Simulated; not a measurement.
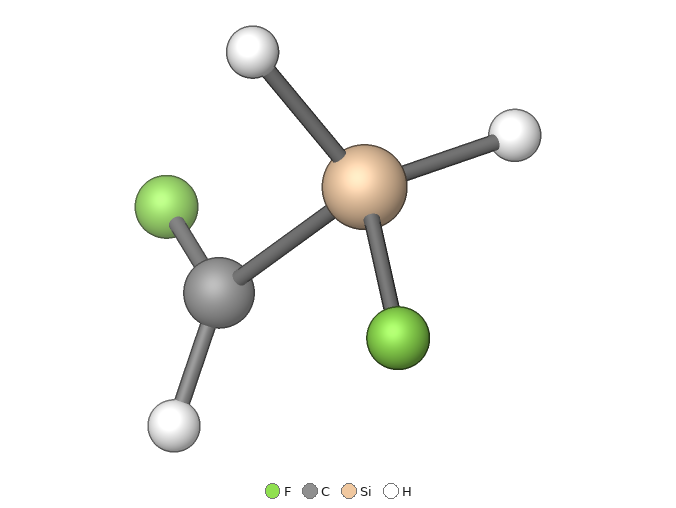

State: charge +1, singlet. The computed structure is the end point of a PBE0-D4/def2-TZVP optimisation. No frequency run is at hand to confirm it as a minimum. Level of theory: RKS r2SCAN-D4/def2-TZVPP.

**Estimate the dispersion correction.**

−1.9 kJ/mol.

Timing: the r2SCAN-D4/def2-TZVPP run behind this (7 atoms in its input) needed 3.7 s on 2 threads of Arm Neoverse V1. The host was shared, and the program was a development build.
